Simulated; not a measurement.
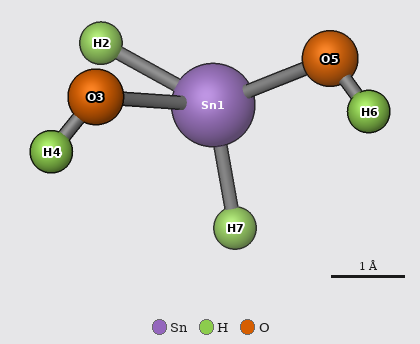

The input geometry (ball-and-stick view, seen at a tilt; atoms are numbered from 1 in the order of the input). Sticks mark near contacts. Bond lengths as drawn: H–O 0.96 to 0.97 Å, H–Sn 1.74 to 1.76 Å and O–Sn 1.99 to 2.15 Å.

# Run report: SnH4O2, molecular dynamics (part 1 of 5)

The run: molecular dynamics of SnH4O2. Method and program: RKS PBE0-D4/def2-SVP.

It belongs to a series of runs on one base structure; here: dynamics from the highest image of the converged band. Figures and captions count atoms from 1; the log counts them from 0 in places.

### What the program printed
```
Engine: dft, aarch64-unknown-linux-gnu
Functional definition: PBE0
  parameter a = 0.25
  parameter kappa = 0.804
  parameter beta = 0.06672455060314922
  exchange = (1 - a)*pbe_x(kappa = kappa, mu = beta*pi^2/3) + a*exact_x
  correlation = pbe_c(beta = beta)
871 factors; integrals over basis functions are off by at most 3.4e-4 eV
mean field evaluation 1: about -9971.2699 eV, gradient 7.1e1 eV
mean field evaluation 2: about -9910.7526 eV, gradient 1.7e2 eV
mean field evaluation 4: about -9980.0745 eV, gradient 2.2e1 eV
mean field evaluation 8: about -9981.0234 eV, gradient 1.7e-1 eV
mean field evaluation 16: about -9981.0235 eV, gradient 2.0e-5 eV
mean field -9981.02350707 eV, -366.7958485040 hartree, gradient 2.0e-5 eV, S^2 0.000000; 0 other end points of the search recorded, 0 dependent functions left out
the calculation of the forces begins
reference -9981.02353437 eV, -366.7958495073 hartree; 21, 21 occupied and 53, 53 virtual orbitals, 871 factors
md step     0: t =     0.00 fs  T =   300.0 K  F+E_penalty+E_count = -9981.10869527 eV  E_kin = 0.193890 eV  conserved = -9980.91480527 eV  (25 SCF iters)
these checks for a lower state are left out or cut short: starts, cluster_reference, orbital_swaps, neighbouring_geometries, increment
871 factors; integrals over basis functions are off by at most 3.4e-4 eV
mean field -9981.01666002 eV, -366.7955968797 hartree, gradient 1.6e-5 eV, S^2 0.000000; 0 other end points of the search recorded, 0 dependent functions left out
the calculation of the forces begins
reference -9981.01668728 eV, -366.7955978815 hartree; 21, 21 occupied and 53, 53 virtual orbitals, 871 factors
md step     1: t =     0.50 fs  T =   289.7 K  F+E_penalty+E_count = -9981.10191497 eV  E_kin = 0.187242 eV  conserved = -9980.91467299 eV  (28 SCF iters)
[... from here on the SCF iterations and repeated set-up lines of each step are left out, up to the last step ...]
md step     2: t =     1.00 fs  T =   263.4 K  F+E_penalty+E_count = -9981.08439358 eV  E_kin = 0.170217 eV  conserved = -9980.91417698 eV  (29 SCF iters)
md step     3: t =     1.50 fs  T =   232.6 K  F+E_penalty+E_count = -9981.06393309 eV  E_kin = 0.150354 eV  conserved = -9980.91357923 eV  (28 SCF iters)
md step     4: t =     2.00 fs  T =   211.0 K  F+E_penalty+E_count = -9981.04967024 eV  E_kin = 0.136389 eV  conserved = -9980.91328156 eV  (28 SCF iters)
md step     5: t =     2.50 fs  T =   205.2 K  F+E_penalty+E_count = -9981.04612191 eV  E_kin = 0.132635 eV  conserved = -9980.91348731 eV  (28 SCF iters)
md step     6: t =     3.00 fs  T =   210.8 K  F+E_penalty+E_count = -9981.05022463 eV  E_kin = 0.136219 eV  conserved = -9980.91400515 eV  (29 SCF iters)
md step     7: t =     3.50 fs  T =   216.1 K  F+E_penalty+E_count = -9981.05410092 eV  E_kin = 0.139657 eV  conserved = -9980.91444401 eV  (29 SCF iters)
md step     8: t =     4.00 fs  T =   210.9 K  F+E_penalty+E_count = -9981.05085317 eV  E_kin = 0.136306 eV  conserved = -9980.91454683 eV  (29 SCF iters)
md step     9: t =     4.50 fs  T =   192.3 K  F+E_penalty+E_count = -9981.03857547 eV  E_kin = 0.124260 eV  conserved = -9980.91431516 eV  (29 SCF iters)
md step    10: t =     5.00 fs  T =   165.0 K  F+E_penalty+E_count = -9981.02056117 eV  E_kin = 0.106650 eV  conserved = -9980.91391105 eV  (29 SCF iters)
md step    11: t =     5.50 fs  T =   138.4 K  F+E_penalty+E_count = -9981.00294509 eV  E_kin = 0.089425 eV  conserved = -9980.91352018 eV  (29 SCF iters)
md step    12: t =     6.00 fs  T =   121.5 K  F+E_penalty+E_count = -9980.99180053 eV  E_kin = 0.078520 eV  conserved = -9980.91328067 eV  (29 SCF iters)
md step    13: t =     6.50 fs  T =   120.1 K  F+E_penalty+E_count = -9980.99087882 eV  E_kin = 0.077610 eV  conserved = -9980.91326929 eV  (30 SCF iters)
md step    14: t =     7.00 fs  T =   134.4 K  F+E_penalty+E_count = -9981.00034702 eV  E_kin = 0.086850 eV  conserved = -9980.91349739 eV  (30 SCF iters)
md step    15: t =     7.50 fs  T =   158.9 K  F+E_penalty+E_count = -9981.01661647 eV  E_kin = 0.102712 eV  conserved = -9980.91390430 eV  (30 SCF iters)
md step    16: t =     8.00 fs  T =   184.2 K  F+E_penalty+E_count = -9981.03337746 eV  E_kin = 0.119029 eV  conserved = -9980.91434857 eV  (28 SCF iters)
md step    17: t =     8.50 fs  T =   200.1 K  F+E_penalty+E_count = -9981.04392178 eV  E_kin = 0.129300 eV  conserved = -9980.91462145 eV  (26 SCF iters)
md step    18: t =     9.00 fs  T =   201.0 K  F+E_penalty+E_count = -9981.04440401 eV  E_kin = 0.129875 eV  conserved = -9980.91452919 eV  (28 SCF iters)
md step    19: t =     9.50 fs  T =   189.8 K  F+E_penalty+E_count = -9981.03668515 eV  E_kin = 0.122638 eV  conserved = -9980.91404703 eV  (28 SCF iters)
md step    20: t =    10.00 fs  T =   178.0 K  F+E_penalty+E_count = -9981.02845412 eV  E_kin = 0.115018 eV  conserved = -9980.91343605 eV  (28 SCF iters)
md step    21: t =    10.50 fs  T =   179.5 K  F+E_penalty+E_count = -9981.02912813 eV  E_kin = 0.116010 eV  conserved = -9980.91311766 eV  (27 SCF iters)
md step    22: t =    11.00 fs  T =   201.6 K  F+E_penalty+E_count = -9981.04359719 eV  E_kin = 0.130286 eV  conserved = -9980.91331072 eV  (26 SCF iters)
md step    23: t =    11.50 fs  T =   240.2 K  F+E_penalty+E_count = -9981.06903560 eV  E_kin = 0.155221 eV  conserved = -9980.91381497 eV  (26 SCF iters)
md step    24: t =    12.00 fs  T =   284.1 K  F+E_penalty+E_count = -9981.09780214 eV  E_kin = 0.183584 eV  conserved = -9980.91421789 eV  (26 SCF iters)
md step    25: t =    12.50 fs  T =   323.8 K  F+E_penalty+E_count = -9981.12355172 eV  E_kin = 0.209296 eV  conserved = -9980.91425613 eV  (25 SCF iters)
md step    26: t =    13.00 fs  T =   358.1 K  F+E_penalty+E_count = -9981.14536853 eV  E_kin = 0.231423 eV  conserved = -9980.91394504 eV  (25 SCF iters)
md step    27: t =    13.50 fs  T =   393.5 K  F+E_penalty+E_count = -9981.16779745 eV  E_kin = 0.254330 eV  conserved = -9980.91346754 eV  (25 SCF iters, 3 dispersion substeps)
md step    28: t =    14.00 fs  T =   441.2 K  F+E_penalty+E_count = -9981.19817688 eV  E_kin = 0.285150 eV  conserved = -9980.91302718 eV  (25 SCF iters, 3 dispersion substeps)
md step    29: t =    14.50 fs  T =   511.7 K  F+E_penalty+E_count = -9981.24346091 eV  E_kin = 0.330687 eV  conserved = -9980.91277415 eV  (25 SCF iters, 3 dispersion substeps)
md step    30: t =    15.00 fs  T =   611.2 K  F+E_penalty+E_count = -9981.30778052 eV  E_kin = 0.394990 eV  conserved = -9980.91279011 eV  (24 SCF iters, 3 dispersion substeps)
md step    31: t =    15.50 fs  T =   739.6 K  F+E_penalty+E_count = -9981.39110330 eV  E_kin = 0.478016 eV  conserved = -9980.91308698 eV  (25 SCF iters, 3 dispersion substeps)
md step    32: t =    16.00 fs  T =   890.4 K  F+E_penalty+E_count = -9981.48906565 eV  E_kin = 0.575467 eV  conserved = -9980.91359904 eV  (25 SCF iters, 3 dispersion substeps)
md step    33: t =    16.50 fs  T =  1052.0 K  F+E_penalty+E_count = -9981.59408745 eV  E_kin = 0.679911 eV  conserved = -9980.91417603 eV  (31 SCF iters, 3 dispersion substeps)
md step    34: t =    17.00 fs  T =  1211.8 K  F+E_penalty+E_count = -9981.69781385 eV  E_kin = 0.783209 eV  conserved = -9980.91460450 eV  (31 SCF iters, 3 dispersion substeps)
md step    35: t =    17.50 fs  T =  1361.2 K  F+E_penalty+E_count = -9981.79444453 eV  E_kin = 0.879752 eV  conserved = -9980.91469296 eV  (30 SCF iters, 3 dispersion substeps)
md step    36: t =    18.00 fs  T =  1499.5 K  F+E_penalty+E_count = -9981.88353248 eV  E_kin = 0.969109 eV  conserved = -9980.91442369 eV  (30 SCF iters, 3 dispersion substeps)
md step    37: t =    18.50 fs  T =  1633.8 K  F+E_penalty+E_count = -9981.97000463 eV  E_kin = 1.055951 eV  conserved = -9980.91405384 eV  (28 SCF iters, 3 dispersion substeps)
md step    38: t =    19.00 fs  T =  1773.4 K  F+E_penalty+E_count = -9982.06012635 eV  E_kin = 1.146145 eV  conserved = -9980.91398090 eV  (30 SCF iters, 3 dispersion substeps)
md step    39: t =    19.50 fs  T =  1920.5 K  F+E_penalty+E_count = -9982.15561006 eV  E_kin = 1.241220 eV  conserved = -9980.91438981 eV  (30 SCF iters, 3 dispersion substeps)
md step    40: t =    20.00 fs  T =  2066.9 K  F+E_penalty+E_count = -9982.25090961 eV  E_kin = 1.335846 eV  conserved = -9980.91506400 eV  (30 SCF iters, 3 dispersion substeps)
md step    41: t =    20.50 fs  T =  2198.2 K  F+E_penalty+E_count = -9982.33631943 eV  E_kin = 1.420715 eV  conserved = -9980.91560478 eV  (30 SCF iters, 3 dispersion substeps)
md step    42: t =    21.00 fs  T =  2302.5 K  F+E_penalty+E_count = -9982.40386288 eV  E_kin = 1.488096 eV  conserved = -9980.91576702 eV  (30 SCF iters, 3 dispersion substeps)
md step    43: t =    21.50 fs  T =  2375.9 K  F+E_penalty+E_count = -9982.45113581 eV  E_kin = 1.535571 eV  conserved = -9980.91556509 eV  (30 SCF iters, 3 dispersion substeps)
md step    44: t =    22.00 fs  T =  2423.3 K  F+E_penalty+E_count = -9982.48132129 eV  E_kin = 1.566154 eV  conserved = -9980.91516693 eV  (30 SCF iters, 3 dispersion substeps)
md step    45: t =    22.50 fs  T =  2453.9 K  F+E_penalty+E_count = -9982.50074025 eV  E_kin = 1.585982 eV  conserved = -9980.91475807 eV  (31 SCF iters, 3 dispersion substeps)
md step    46: t =    23.00 fs  T =  2477.9 K  F+E_penalty+E_count = -9982.51595779 eV  E_kin = 1.601484 eV  conserved = -9980.91447385 eV  (31 SCF iters, 3 dispersion substeps)
md step    47: t =    23.50 fs  T =  2502.2 K  F+E_penalty+E_count = -9982.53157403 eV  E_kin = 1.617184 eV  conserved = -9980.91439016 eV  (31 SCF iters, 3 dispersion substeps)
md step    48: t =    24.00 fs  T =  2528.9 K  F+E_penalty+E_count = -9982.54896662 eV  E_kin = 1.634440 eV  conserved = -9980.91452697 eV  (31 SCF iters, 3 dispersion substeps)
md step    49: t =    24.50 fs  T =  2554.8 K  F+E_penalty+E_count = -9982.56601543 eV  E_kin = 1.651180 eV  conserved = -9980.91483539 eV  (32 SCF iters, 3 dispersion substeps)
md step    50: t =    25.00 fs  T =  2572.7 K  F+E_penalty+E_count = -9982.57794296 eV  E_kin = 1.662752 eV  conserved = -9980.91519142 eV  (31 SCF iters, 3 dispersion substeps)
md step    51: t =    25.50 fs  T =  2574.5 K  F+E_penalty+E_count = -9982.57933921 eV  E_kin = 1.663927 eV  conserved = -9980.91541192 eV  (31 SCF iters, 3 dispersion substeps)
md step    52: t =    26.00 fs  T =  2555.7 K  F+E_penalty+E_count = -9982.56706422 eV  E_kin = 1.651747 eV  conserved = -9980.91531758 eV  (31 SCF iters, 3 dispersion substeps)
md step    53: t =    26.50 fs  T =  2519.0 K  F+E_penalty+E_count = -9982.54290740 eV  E_kin = 1.628039 eV  conserved = -9980.91486806 eV  (31 SCF iters, 3 dispersion substeps)
md step    54: t =    27.00 fs  T =  2475.2 K  F+E_penalty+E_count = -9982.51397748 eV  E_kin = 1.599700 eV  conserved = -9980.91427761 eV  (31 SCF iters, 3 dispersion substeps)
md step    55: t =    27.50 fs  T =  2437.5 K  F+E_penalty+E_count = -9982.48930792 eV  E_kin = 1.575377 eV  conserved = -9980.91393076 eV  (31 SCF iters, 3 dispersion substeps)
md step    56: t =    28.00 fs  T =  2413.8 K  F+E_penalty+E_count = -9982.47410855 eV  E_kin = 1.560034 eV  conserved = -9980.91407471 eV  (26 SCF iters, 3 dispersion substeps)
md step    57: t =    28.50 fs  T =  2400.7 K  F+E_penalty+E_count = -9982.46614494 eV  E_kin = 1.551560 eV  conserved = -9980.91458473 eV  (31 SCF iters, 3 dispersion substeps)
md step    58: t =    29.00 fs  T =  2386.6 K  F+E_penalty+E_count = -9982.45752924 eV  E_kin = 1.542435 eV  conserved = -9980.91509445 eV  (31 SCF iters, 3 dispersion substeps)
md step    59: t =    29.50 fs  T =  2359.3 K  F+E_penalty+E_count = -9982.44013935 eV  E_kin = 1.524824 eV  conserved = -9980.91531561 eV  (31 SCF iters, 3 dispersion substeps)
md step    60: t =    30.00 fs  T =  2313.0 K  F+E_penalty+E_count = -9982.41007544 eV  E_kin = 1.494874 eV  conserved = -9980.91520184 eV  (31 SCF iters, 3 dispersion substeps)
md step    61: t =    30.50 fs  T =  2249.3 K  F+E_penalty+E_count = -9982.36860154 eV  E_kin = 1.453718 eV  conserved = -9980.91488335 eV  (30 SCF iters, 3 dispersion substeps)
md step    62: t =    31.00 fs  T =  2175.1 K  F+E_penalty+E_count = -9982.32031805 eV  E_kin = 1.405787 eV  conserved = -9980.91453149 eV  (32 SCF iters, 3 dispersion substeps)
md step    63: t =    31.50 fs  T =  2098.4 K  F+E_penalty+E_count = -9982.27050435 eV  E_kin = 1.356221 eV  conserved = -9980.91428309 eV  (31 SCF iters, 3 dispersion substeps)
md step    64: t =    32.00 fs  T =  2024.9 K  F+E_penalty+E_count = -9982.22288822 eV  E_kin = 1.308667 eV  conserved = -9980.91422139 eV  (32 SCF iters, 3 dispersion substeps)
md step    65: t =    32.50 fs  T =  1955.6 K  F+E_penalty+E_count = -9982.17826680 eV  E_kin = 1.263896 eV  conserved = -9980.91437119 eV  (31 SCF iters, 3 dispersion substeps)
md step    66: t =    33.00 fs  T =  1886.7 K  F+E_penalty+E_count = -9982.13409562 eV  E_kin = 1.219401 eV  conserved = -9980.91469489 eV  (31 SCF iters, 3 dispersion substeps)
md step    67: t =    33.50 fs  T =  1810.4 K  F+E_penalty+E_count = -9982.08513088 eV  E_kin = 1.170048 eV  conserved = -9980.91508324 eV  (31 SCF iters, 3 dispersion substeps)
md step    68: t =    34.00 fs  T =  1717.3 K  F+E_penalty+E_count = -9982.02523591 eV  E_kin = 1.109879 eV  conserved = -9980.91535726 eV  (30 SCF iters, 3 dispersion substeps)
md step    69: t =    34.50 fs  T =  1601.3 K  F+E_penalty+E_count = -9981.95021449 eV  E_kin = 1.034893 eV  conserved = -9980.91532135 eV  (30 SCF iters, 3 dispersion substeps)
md step    70: t =    35.00 fs  T =  1463.5 K  F+E_penalty+E_count = -9981.86075723 eV  E_kin = 0.945872 eV  conserved = -9980.91488535 eV  (30 SCF iters, 3 dispersion substeps)
md step    71: t =    35.50 fs  T =  1314.3 K  F+E_penalty+E_count = -9981.76361815 eV  E_kin = 0.849419 eV  conserved = -9980.91419889 eV  (30 SCF iters, 3 dispersion substeps)
md step    72: t =    36.00 fs  T =  1169.0 K  F+E_penalty+E_count = -9981.66916213 eV  E_kin = 0.755530 eV  conserved = -9980.91363172 eV  (30 SCF iters, 3 dispersion substeps)
md step    73: t =    36.50 fs  T =  1040.3 K  F+E_penalty+E_count = -9981.58582210 eV  E_kin = 0.672322 eV  conserved = -9980.91350028 eV  (27 SCF iters, 3 dispersion substeps)
md step    74: t =    37.00 fs  T =   931.0 K  F+E_penalty+E_count = -9981.51548205 eV  E_kin = 0.601703 eV  conserved = -9980.91377860 eV  (30 SCF iters, 3 dispersion substeps)
md step    75: t =    37.50 fs  T =   835.1 K  F+E_penalty+E_count = -9981.45385277 eV  E_kin = 0.539714 eV  conserved = -9980.91413852 eV  (30 SCF iters, 3 dispersion substeps)
md step    76: t =    38.00 fs  T =   744.3 K  F+E_penalty+E_count = -9981.39528498 eV  E_kin = 0.481022 eV  conserved = -9980.91426291 eV  (31 SCF iters, 3 dispersion substeps)
md step    77: t =    38.50 fs  T =   655.3 K  F+E_penalty+E_count = -9981.33758042 eV  E_kin = 0.423514 eV  conserved = -9980.91406628 eV  (31 SCF iters, 3 dispersion substeps)
md step    78: t =    39.00 fs  T =   572.2 K  F+E_penalty+E_count = -9981.28348275 eV  E_kin = 0.369816 eV  conserved = -9980.91366711 eV  (31 SCF iters, 3 dispersion substeps)
md step    79: t =    39.50 fs  T =   504.1 K  F+E_penalty+E_count = -9981.23903113 eV  E_kin = 0.325782 eV  conserved = -9980.91324932 eV  (32 SCF iters, 3 dispersion substeps)
md step    80: t =    40.00 fs  T =   460.7 K  F+E_penalty+E_count = -9981.21073093 eV  E_kin = 0.297766 eV  conserved = -9980.91296522 eV  (32 SCF iters, 3 dispersion substeps)
md step    81: t =    40.50 fs  T =   449.0 K  F+E_penalty+E_count = -9981.20308328 eV  E_kin = 0.290178 eV  conserved = -9980.91290480 eV  (33 SCF iters, 3 dispersion substeps)
md step    82: t =    41.00 fs  T =   470.3 K  F+E_penalty+E_count = -9981.21706585 eV  E_kin = 0.303970 eV  conserved = -9980.91309584 eV  (32 SCF iters, 3 dispersion substeps)
md step    83: t =    41.50 fs  T =   520.1 K  F+E_penalty+E_count = -9981.24965005 eV  E_kin = 0.336147 eV  conserved = -9980.91350332 eV  (32 SCF iters, 3 dispersion substeps)
md step    84: t =    42.00 fs  T =   588.5 K  F+E_penalty+E_count = -9981.29438276 eV  E_kin = 0.380361 eV  conserved = -9980.91402220 eV  (33 SCF iters, 3 dispersion substeps)
md step    85: t =    42.50 fs  T =   663.2 K  F+E_penalty+E_count = -9981.34310753 eV  E_kin = 0.428627 eV  conserved = -9980.91448028 eV  (32 SCF iters, 3 dispersion substeps)
md step    86: t =    43.00 fs  T =   733.5 K  F+E_penalty+E_count = -9981.38872441 eV  E_kin = 0.474049 eV  conserved = -9980.91467514 eV  (33 SCF iters, 3 dispersion substeps)
md step    87: t =    43.50 fs  T =   795.0 K  F+E_penalty+E_count = -9981.42829084 eV  E_kin = 0.513810 eV  conserved = -9980.91448108 eV  (32 SCF iters, 3 dispersion substeps)
md step    88: t =    44.00 fs  T =   852.2 K  F+E_penalty+E_count = -9981.46479098 eV  E_kin = 0.550800 eV  conserved = -9980.91399107 eV  (32 SCF iters, 3 dispersion substeps)
md step    89: t =    44.50 fs  T =   916.0 K  F+E_penalty+E_count = -9981.50555742 eV  E_kin = 0.592011 eV  conserved = -9980.91354597 eV  (32 SCF iters, 3 dispersion substeps)
md step    90: t =    45.00 fs  T =   995.9 K  F+E_penalty+E_count = -9981.55715942 eV  E_kin = 0.643653 eV  conserved = -9980.91350663 eV  (28 SCF iters, 3 dispersion substeps)
md step    91: t =    45.50 fs  T =  1092.7 K  F+E_penalty+E_count = -9981.62016294 eV  E_kin = 0.706235 eV  conserved = -9980.91392759 eV  (32 SCF iters, 3 dispersion substeps)
md step    92: t =    46.00 fs  T =  1197.3 K  F+E_penalty+E_count = -9981.68835079 eV  E_kin = 0.773843 eV  conserved = -9980.91450791 eV  (31 SCF iters, 3 dispersion substeps)
md step    93: t =    46.50 fs  T =  1296.9 K  F+E_penalty+E_count = -9981.75307038 eV  E_kin = 0.838187 eV  conserved = -9980.91488292 eV  (31 SCF iters, 3 dispersion substeps)
md step    94: t =    47.00 fs  T =  1382.9 K  F+E_penalty+E_count = -9981.80865545 eV  E_kin = 0.893759 eV  conserved = -9980.91489669 eV  (31 SCF iters, 3 dispersion substeps)
md step    95: t =    47.50 fs  T =  1454.9 K  F+E_penalty+E_count = -9981.85491655 eV  E_kin = 0.940291 eV  conserved = -9980.91462549 eV  (31 SCF iters, 3 dispersion substeps)
md step    96: t =    48.00 fs  T =  1519.3 K  F+E_penalty+E_count = -9981.89613978 eV  E_kin = 0.981892 eV  conserved = -9980.91424730 eV  (31 SCF iters, 3 dispersion substeps)
md step    97: t =    48.50 fs  T =  1585.1 K  F+E_penalty+E_count = -9981.93837880 eV  E_kin = 1.024448 eV  conserved = -9980.91393098 eV  (31 SCF iters, 3 dispersion substeps)
md step    98: t =    49.00 fs  T =  1660.2 K  F+E_penalty+E_count = -9981.98676481 eV  E_kin = 1.072975 eV  conserved = -9980.91378933 eV  (31 SCF iters, 3 dispersion substeps)
md step    99: t =    49.50 fs  T =  1748.0 K  F+E_penalty+E_count = -9982.04363787 eV  E_kin = 1.129764 eV  conserved = -9980.91387389 eV  (31 SCF iters, 3 dispersion substeps)
md step   100: t =    50.00 fs  T =  1846.7 K  F+E_penalty+E_count = -9982.10768404 eV  E_kin = 1.193511 eV  conserved = -9980.91417266 eV  (31 SCF iters, 3 dispersion substeps)
md step   101: t =    50.50 fs  T =  1948.8 K  F+E_penalty+E_count = -9982.17414228 eV  E_kin = 1.259540 eV  conserved = -9980.91460254 eV  (31 SCF iters, 3 dispersion substeps)
md step   102: t =    51.00 fs  T =  2044.2 K  F+E_penalty+E_count = -9982.23617788 eV  E_kin = 1.321172 eV  conserved = -9980.91500637 eV  (31 SCF iters, 3 dispersion substeps)
md step   103: t =    51.50 fs  T =  2123.2 K  F+E_penalty+E_count = -9982.28739348 eV  E_kin = 1.372209 eV  conserved = -9980.91518486 eV  (31 SCF iters, 3 dispersion substeps)
md step   104: t =    52.00 fs  T =  2181.5 K  F+E_penalty+E_count = -9982.32489160 eV  E_kin = 1.409896 eV  conserved = -9980.91499571 eV  (30 SCF iters, 3 dispersion substeps)
md step   105: t =    52.50 fs  T =  2223.2 K  F+E_penalty+E_count = -9982.35133253 eV  E_kin = 1.436836 eV  conserved = -9980.91449658 eV  (30 SCF iters, 3 dispersion substeps)
md step   106: t =    53.00 fs  T =  2258.9 K  F+E_penalty+E_count = -9982.37392186 eV  E_kin = 1.459921 eV  conserved = -9980.91400108 eV  (30 SCF iters, 3 dispersion substeps)
md step   107: t =    53.50 fs  T =  2299.0 K  F+E_penalty+E_count = -9982.39975105 eV  E_kin = 1.485869 eV  conserved = -9980.91388196 eV  (30 SCF iters, 3 dispersion substeps)
md step   108: t =    54.00 fs  T =  2346.0 K  F+E_penalty+E_count = -9982.43043853 eV  E_kin = 1.516201 eV  conserved = -9980.91423739 eV  (30 SCF iters, 3 dispersion substeps)
md step   109: t =    54.50 fs  T =  2392.0 K  F+E_penalty+E_count = -9982.46075023 eV  E_kin = 1.545955 eV  conserved = -9980.91479525 eV  (27 SCF iters, 3 dispersion substeps)
md step   110: t =    55.00 fs  T =  2425.1 K  F+E_penalty+E_count = -9982.48249819 eV  E_kin = 1.567319 eV  conserved = -9980.91517966 eV  (30 SCF iters, 3 dispersion substeps)
md step   111: t =    55.50 fs  T =  2436.7 K  F+E_penalty+E_count = -9982.49004571 eV  E_kin = 1.574842 eV  conserved = -9980.91520349 eV  (30 SCF iters, 3 dispersion substeps)
md step   112: t =    56.00 fs  T =  2426.5 K  F+E_penalty+E_count = -9982.48319623 eV  E_kin = 1.568277 eV  conserved = -9980.91491935 eV  (30 SCF iters, 3 dispersion substeps)
```

Cost: the PBE0-D4/def2-SVP dynamics run behind this (7 atoms in its input) took 17 min (wall time) on one thread of Arm Neoverse N1, with a peak memory of 0.17 GiB. Launch command: `dft run input.yaml --threads 1 --pin off --max-ram 2048MiB --backend cpu --events-out ev --progress --plain --runs-dir out`. The host was shared with other jobs. The program was a development build.
